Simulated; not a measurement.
## What a change does: single-point calculation on Cs8GeSn7I24

System: Cs8GeSn7I24 (defect cell, 40 atoms in the cell).
Method of run A: DFT, HSE06, PAW, plane waves.

Text and figures count atoms from 1; the logs count them from 0 in places.

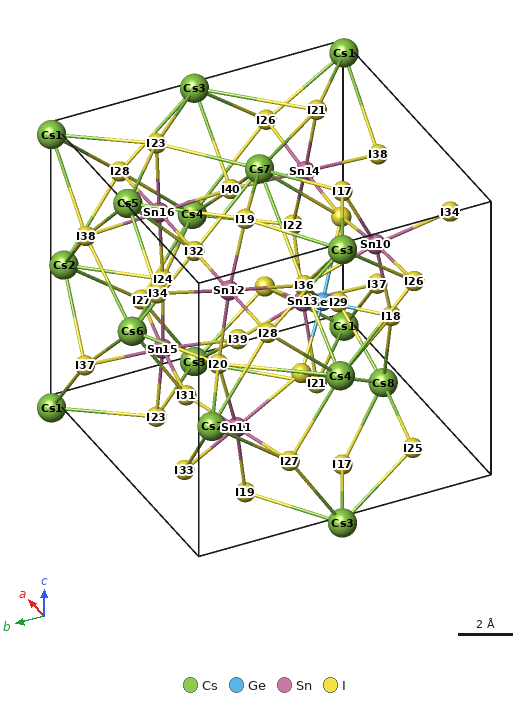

**Figure 1.** The structure (ball-and-stick view of the cell of the calculation, seen at an oblique angle; atoms are numbered from 1 in the order of the input). An atom can appear more than once, as a periodic image.

**Input file, run A**
```yaml
crystal:
  lattice:
    - [12.314462, 0.000000, 0.000000]
    - [0.000000, 12.314462, 0.000000]
    - [0.000000, 0.000000, 12.314462]
  atoms:
    - { symbol: Cs, position: [0.961489, 0.016194, 0.981116] }
    - { symbol: Cs, position: [0.982447, 0.963619, 0.475446] }
    - { symbol: Cs, position: [0.980545, 0.518083, 0.990382] }
    - { symbol: Cs, position: [0.006462, 0.512112, 0.511832] }
    - { symbol: Cs, position: [0.529481, 0.974097, 0.971495] }
    - { symbol: Cs, position: [0.525753, 0.960789, 0.501952] }
    - { symbol: Cs, position: [0.528512, 0.524041, 0.964128] }
    - { symbol: Cs, position: [0.291742, 0.221175, 0.231279] }
    - { symbol: Ge, position: [0.386741, 0.380028, 0.518805] }
    - { symbol: Sn, position: [0.246496, 0.269610, 0.778950] }
    - { symbol: Sn, position: [0.244926, 0.746281, 0.252999] }
    - { symbol: Sn, position: [0.253237, 0.767663, 0.754846] }
    - { symbol: Sn, position: [0.768950, 0.254321, 0.256708] }
    - { symbol: Sn, position: [0.750458, 0.256262, 0.744231] }
    - { symbol: Sn, position: [0.747565, 0.744413, 0.242736] }
    - { symbol: Sn, position: [0.754723, 0.752883, 0.739981] }
    - { symbol: I, position: [0.264184, 0.374596, 0.993940] }
    - { symbol: I, position: [0.220525, 0.229242, 0.519507] }
    - { symbol: I, position: [0.255898, 0.710934, 0.997949] }
    - { symbol: I, position: [0.250301, 0.805964, 0.499313] }
    - { symbol: I, position: [0.707655, 0.237941, 0.988705] }
    - { symbol: I, position: [0.845774, 0.249232, 0.490629] }
    - { symbol: I, position: [0.759719, 0.759766, 0.991199] }
    - { symbol: I, position: [0.754183, 0.740886, 0.491967] }
    - { symbol: I, position: [0.994502, 0.270242, 0.182726] }
    - { symbol: I, position: [0.995092, 0.264891, 0.791073] }
    - { symbol: I, position: [0.997957, 0.689973, 0.258276] }
    - { symbol: I, position: [0.004207, 0.761368, 0.744720] }
    - { symbol: I, position: [0.532285, 0.251776, 0.392919] }
    - { symbol: I, position: [0.493304, 0.262519, 0.731411] }
    - { symbol: I, position: [0.497690, 0.790556, 0.233615] }
    - { symbol: I, position: [0.504406, 0.759042, 0.748022] }
    - { symbol: I, position: [0.161848, 0.966495, 0.211200] }
    - { symbol: I, position: [0.252690, 0.011784, 0.817588] }
    - { symbol: I, position: [0.296152, 0.498815, 0.346592] }
    - { symbol: I, position: [0.254344, 0.511358, 0.696724] }
    - { symbol: I, position: [0.766781, 0.001088, 0.247148] }
    - { symbol: I, position: [0.752745, 0.004794, 0.729757] }
    - { symbol: I, position: [0.720923, 0.500593, 0.220441] }
    - { symbol: I, position: [0.761065, 0.505022, 0.747429] }
  symmetry: { detect: false }
kpoints:
  mp_grid: { grid: [1, 1, 1], shift: [0.25, 0.25, 0.25] }
hamiltonian:
  xc: hse06
scf:
  occupations: { method: fermi_dirac, width: 0.01 }
output:
  forces: true
  eigenvalues: true
  populations: true
  eigenstates: { kpoints: [[0.25, 0.25, 0.25]], e_range: [-6.0, 6.0], localisation: true }
```

Launched with:
```bash
dft run in.yaml --threads 4 --pin off --max-ram 42750MiB --runs-dir r --events-out ev --progress --plain --backend cuda --devices 0, --max-vram 37GiB
```

Hardware: 1 × NVIDIA H100 80GB HBM3, 4 threads of AMD EPYC, 45 GiB of memory available, shared host.

**Output, shortened to warnings, some set-up lines, iterations and results (run A)**
```
Basis set: ecut = 420 eV, 36377 PW (Γ), exchange–correlation on 180×180×180 points (8 copies of the dense FFT grid, shifted against one another)
Symmetry: 1 space group operations
k-points: 1
Initial density: superposition of atomic densities (neutral atoms: chi_scale 0, normalization atom), corrected by the library's trained network
[...]
SCF iter   1: F=—  HF=-272177.120662 eV  |F-HF|=—  |Δ(HF+E_count)|=         —  Δρ=1.04e-3  dr2=5.13e-2  ethr=1.77e-3  ⟨swp⟩=16.0  Hψ=1777  notcnv=0
SCF iter   2: F=—  HF=-272177.145333 eV  |F-HF|=—  |Δ(HF+E_count)|=   2.47e-2  Δρ=6.10e-4  dr2=3.27e-2  ethr=8.67e-6  ⟨swp⟩=11.0  Hψ=1381  notcnv=0  defer=14
SCF iter   3: F=—  HF=-272177.140534 eV  |F-HF|=—  |Δ(HF+E_count)|=   4.80e-3  Δρ=3.19e-4  dr2=3.33e-3  ethr=5.52e-6  ⟨swp⟩=12.0  Hψ=1039  notcnv=0  defer=3
SCF iter   4: F=-272177.141936 eV  HF=-272177.141519 eV  |F-HF|=4.17e-4  |Δ(HF+E_count)|=   9.85e-4  Δρ=1.59e-4  dr2=4.77e-4  ethr=5.62e-7  ⟨swp⟩=9.0  Hψ=959  notcnv=0  …
SCF 1 stopped early in 4 iterations: F = -272177.141936 eV  dr2 = 4.77e-4
[... 11 lines ...]
SCF iter   3: F=—  HF=-272359.902499 eV  |F-HF|=—  |Δ(HF+E_count)|=   4.52e-7  Δρ=4.20e-6  dr2=9.70e-7  ethr=2.98e-10  ⟨swp⟩=4.0  Hψ=787  notcnv=0
SCF iter   4: F=—  HF=-272359.902504 eV  |F-HF|=—  |Δ(HF+E_count)|=   5.05e-6  Δρ=3.35e-6  dr2=2.51e-7  ethr=3.48e-11  ⟨swp⟩=8.0  Hψ=1331  notcnv=0  defer=11
SCF iter   5: F=—  HF=-272359.902504 eV  |F-HF|=—  |Δ(HF+E_count)|=   5.42e-8  Δρ=8.59e-7  dr2=4.40e-8  ethr=3.48e-11  ⟨swp⟩=7.0  Hψ=818  notcnv=0  defer=3
SCF iter   6: F=-272359.902504 eV  HF=-272359.902504 eV  |F-HF|=5.53e-9  |Δ(HF+E_count)|=   5.15e-8  Δρ=5.30e-7  dr2=7.45e-9  ethr=6.25e-12  ⟨swp⟩=7.0  Hψ=957  notcnv=0  …
SCF 3 converged in 6 iterations: F = -272359.902504 eV  dr2 = 7.45e-9
  Residual-converged pass: ⟨swp⟩=3.0  Hψ=806  notcnv=0  max |occ|·‖R‖ = 1.8e-6 eV (tolerance 2.0e-6 eV)  dr2=7.76e-9  dr2_onsite=9.49e-10  max |Δocc| = 0.0e0
hybrid outer 2: dexx = +4.796e-6 eV, tail = 1.07e-7 eV, Δε = 4.33e-3 eV (about 1.11e-4 eV left of the loop's levels), ΔF = 5.82e-3 eV/Å (tail 9.28e-4)
NSCF: frozen V_eff on 1 k-points
hybrid SCF converged: 2 outer / 14 inner (+4 warm-up), last move |dexx| = 4.80e-6 eV, tail = 1.07e-7 eV
Stability not checked: this state was not tested for a lower state beside it, because the functional holds exact exchange (a hybrid, or Hartree-Fock), whose exchange loop this test does not read (fock_operator; see scf.lower_state_search)
Free energy (F): -272359.902503 eV
Harris-Foulkes:  -272359.902503 eV  (|F-HF|=5.53e-9)
Internal energy: -272359.902503 eV  (E = F + TS)
E sigma→0 (E₀):  -272359.902503 eV
Fermi energy:    5.229433 eV
--- Per-component energies (eV) ---
  E_band       = -12588.335777
  E_kinetic    = 7065.825672
  E_local      = -72245.110564  (includes V_loc(G=0)·N_el)
  E_nonlocal   = -1769.569663
  E_hartree    = 36664.297249
  E_xc         = -5769.091689
  E_vxc        = -3882.863587  (∫ρ·V_xc dr)
  E_exx        = -1641.165734  (= α·E_x^exact, valence–valence)
  E_paw        = -187065.219592  (= ΣΔE_a)
  E_vpaw       = -11802.883497  (= ΣTr[D̂ρ^β])
  E_aug_tail   = 0.000156  (compensation charges beyond the density's cutoff)
  E_ewald      = -47591.472169
  E_core_change = -8.396171  (= ΣΔE_core)
  E_smearing   = -0.000000  (= −TS)
  E_closure    = 0.000002  (closes the sum)
  Σ components = -272359.902503   (vs F -272359.902503, Δ=0.00e0)
--- Forces (eV/Å), atoms counted from 1 ---
  atom   1  Cs     0.01539442    -0.02398539     0.00016427
  atom   2  Cs     0.02001626     0.03410002     0.03111163
  atom   3  Cs     0.00972380     0.01084894    -0.00529597
  atom   4  Cs    -0.01690937    -0.00661681    -0.00435101
  atom   5  Cs    -0.04006534     0.05060720     0.04257520
  atom   6  Cs    -0.02324855     0.03526102     0.00176839
  atom   7  Cs    -0.01185007    -0.00648303     0.03063903
  atom   8  Cs     0.03350921    -0.04582364    -0.05698068
  atom   9  Ge     0.04478326     0.05285752    -0.08503835
  atom  10  Sn     0.01102664     0.03430912     0.06011708
  atom  11  Sn    -0.01571433     0.04491489    -0.02505078
  atom  12  Sn    -0.00265032    -0.00358042     0.02853314
  atom  13  Sn     0.04376812    -0.00713704    -0.00459703
  atom  14  Sn    -0.01114213    -0.00706538     0.02284742
  atom  15  Sn    -0.00442964    -0.01697254     0.00713429
  atom  16  Sn     0.00549927    -0.00091378    -0.00980532
  atom  17  I      0.02953053    -0.02176037    -0.00309586
[...]
```

The input of run B differs as follows (lines with − go, lines with + come):
```diff
-  xc: hse06
+  xc: r2scan
```

How does run B compare with run A?

The total energies belong to different methods, so their difference says nothing on which is more stable or more accurate. The largest force goes from 0.110 to 0.138 eV/Å. The functional changes from HSE06 to r2SCAN. The SCF takes 9 iterations against 18. The default cutoff goes from 420 to 500 eV with the change. The plane waves at Γ go from 36377 to 47401. On the same kind of shared host run B took about 3 times as long.

**Output, shortened to warnings, some set-up lines, iterations and results (run B)**
```
Basis set: ecut = 500 eV, 47401 PW (Γ), exchange–correlation on 360×360×360 points (64 copies of the dense FFT grid, shifted against one another)
Symmetry: 1 space group operations
k-points: 1
Initial density: superposition of atomic densities (neutral atoms: chi_scale 0, normalization atom), corrected by the library's trained network
[...]
SCF iter   1: F=—  HF=-272773.728914 eV  |F-HF|=—  |Δ(HF+E_count)|=         —  Δρ=2.79e-3  dr2=1.59e-1  dr2_τ=1.87e-2  ethr=1.77e-3  ⟨swp⟩=7.0  Hψ=1466  notcnv=0  defer=31
SCF iter   2: F=—  HF=-272773.873749 eV  |F-HF|=—  |Δ(HF+E_count)|=   1.45e-1  Δρ=1.26e-3  dr2=3.35e-2  dr2_τ=8.61e-4  ethr=2.68e-5  ⟨swp⟩=3.0  Hψ=606  notcnv=0  defer=50
SCF iter   3: F=—  HF=-272773.872502 eV  |F-HF|=—  |Δ(HF+E_count)|=   1.25e-3  Δρ=3.98e-4  dr2=2.50e-3  dr2_τ=1.56e-4  ethr=5.66e-6  ⟨swp⟩=3.0  Hψ=622  notcnv=0  defer=50
SCF iter   4: F=—  HF=-272773.873051 eV  |F-HF|=—  |Δ(HF+E_count)|=   5.49e-4  Δρ=1.24e-4  dr2=2.93e-4  dr2_τ=1.14e-5  ethr=4.23e-7  ⟨swp⟩=3.0  Hψ=495  notcnv=0  defer=50
SCF iter   5: F=—  HF=-272773.873197 eV  |F-HF|=—  |Δ(HF+E_count)|=   1.47e-4  Δρ=4.48e-5  dr2=5.06e-5  dr2_τ=7.47e-7  ethr=4.94e-8  ⟨swp⟩=2.0  Hψ=482  notcnv=0  defer=50
SCF iter   6: F=—  HF=-272773.873486 eV  |F-HF|=—  |Δ(HF+E_count)|=   2.88e-4  Δρ=1.51e-5  dr2=7.66e-6  dr2_τ=1.22e-7  ethr=8.55e-9  ⟨swp⟩=2.0  Hψ=482  notcnv=0  defer=50
SCF iter   7: F=—  HF=-272773.873492 eV  |F-HF|=—  |Δ(HF+E_count)|=   6.54e-6  Δρ=4.83e-6  dr2=9.65e-7  dr2_τ=2.10e-8  ethr=1.29e-9  ⟨swp⟩=2.0  Hψ=482  notcnv=0  defer=50
SCF iter   8: F=—  HF=-272773.873493 eV  |F-HF|=—  |Δ(HF+E_count)|=   1.05e-6  Δρ=1.92e-6  dr2=1.77e-7  dr2_τ=2.41e-9  ethr=1.63e-10  ⟨swp⟩=3.0  Hψ=478  notcnv=0  defer=50
SCF iter   9: F=-272773.873494 eV  HF=-272773.873494 eV  |F-HF|=2.25e-8  |Δ(HF+E_count)|=   1.19e-7  Δρ=6.14e-7  dr2=1.54e-8  dr2_τ=2.19e-10  ethr=1.69e-11  ⟨swp⟩=17.0  …
SCF 1 converged in 9 iterations: F = -272773.873494 eV  dr2 = 1.54e-8
NSCF: frozen V_eff on 1 k-points
SCF converged after 9 iterations
Free energy (F): -272773.873494 eV
Harris-Foulkes:  -272773.873494 eV  (|F-HF|=2.25e-8)
Internal energy: -272773.873494 eV  (E = F + TS)
E sigma→0 (E₀):  -272773.873494 eV
Fermi energy:    5.290642 eV
--- Per-component energies (eV) ---
  E_band       = -11846.871992
  E_kinetic    = 7069.642542
  E_local      = -72250.410680  (includes V_loc(G=0)·N_el)
  E_nonlocal   = -1760.195354
  E_hartree    = 36642.758621
  E_xc         = -6904.177875
  E_vxc        = -5264.307436  (∫ρ·V_xc dr)
  E_paw        = -187986.231647  (= ΣΔE_a)
  E_vpaw       = -13229.022009  (= ΣTr[D̂ρ^β])
  E_aug_tail   = -0.000711  (compensation charges beyond the density's cutoff)
  E_vtau       = 301.892555  (kinetic-family band-sum trace: ∫τ·v_τ [+ j·A + Jᵃ·Aᵃ] dr)
  E_ewald      = -47591.472169
  E_core_change = 6.213779  (= ΣΔE_core)
  E_smearing   = -0.000000  (= −TS)
  E_closure    = -0.000000  (closes the sum)
  Σ components = -272773.873494   (vs F -272773.873494, Δ=0.00e0)
--- Forces (eV/Å), atoms counted from 1 ---
  atom   1  Cs     0.00600730    -0.03837021    -0.00946352
  atom   2  Cs     0.02055798     0.03839204     0.04802922
  atom   3  Cs     0.00151366     0.02261491    -0.02109241
  atom   4  Cs    -0.02140023    -0.00154283     0.00358403
  atom   5  Cs    -0.04484192     0.06190640     0.05076974
  atom   6  Cs    -0.02122294     0.05003965     0.01399104
  atom   7  Cs    -0.00696197     0.00379414     0.02695600
  atom   8  Cs     0.04486410    -0.05761250    -0.06678400
  atom   9  Ge     0.06138719     0.05982584    -0.10795207
  atom  10  Sn     0.00569405     0.02604121     0.06366685
  atom  11  Sn    -0.01326299     0.02134575    -0.01895642
  atom  12  Sn     0.00069670    -0.00655564     0.02832025
  atom  13  Sn     0.02871237    -0.00520511     0.01553651
  atom  14  Sn    -0.02313186    -0.00520713     0.01289229
  atom  15  Sn    -0.00322790    -0.01795190     0.01098530
  atom  16  Sn     0.00004121    -0.00214459    -0.01227812
  atom  17  I      0.01508061    -0.01818539     0.01437187
  atom  18  I     -0.07411191    -0.09603954    -0.04796989
  atom  19  I     -0.01394036     0.00381095    -0.01635879
  atom  20  I      0.01403219     0.02485360    -0.00318066
  atom  21  I     -0.03267167     0.02168723    -0.00807195
  atom  22  I      0.02673675     0.00747413    -0.04632326
  atom  23  I      0.02322657    -0.00035909     0.00905201
  atom  24  I     -0.03084743    -0.05629688    -0.00065894
  atom  25  I      0.03896878     0.02891604     0.03163228
  atom  26  I      0.01031591    -0.00052098     0.00807746
  atom  27  I      0.01185417    -0.02226608    -0.01807343
[...]
```

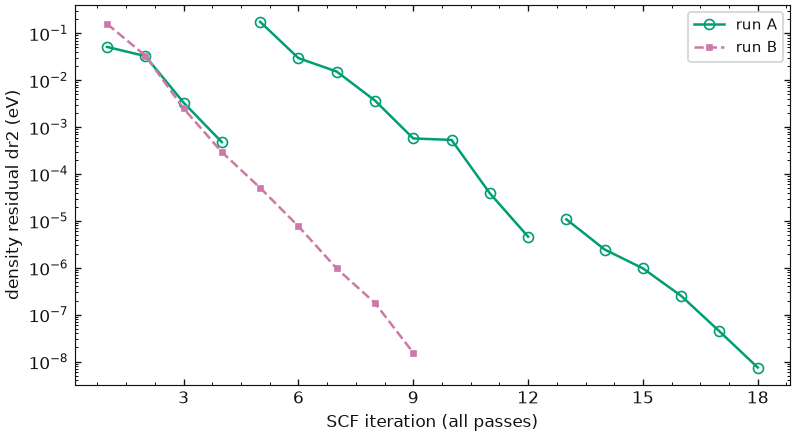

**Figure 2.** Convergence of the two runs: density residual dr2 against the SCF iteration. A break in a curve parts two SCF passes. Run A takes 18 iterations in all, and run B takes 9.

**The two runs side by side**

| quantity | run A | run B |
| --- | --- | --- |
| outcome | converged | converged |
| free energy per atom (eV) | −6808.9976 | −6819.3468 |
| largest force (eV/Å) | 0.110 | 0.138 |
| SCF iterations | 18 | 9 |
| irreducible k-points | 1 | 1 |
| plane waves at Γ | 36377 | 47401 |
| wall time (shared host) | 47 s | 2.4 min |

For both runs: The k-point mesh may be coarse for a cell of this size, so the results may not be converged.
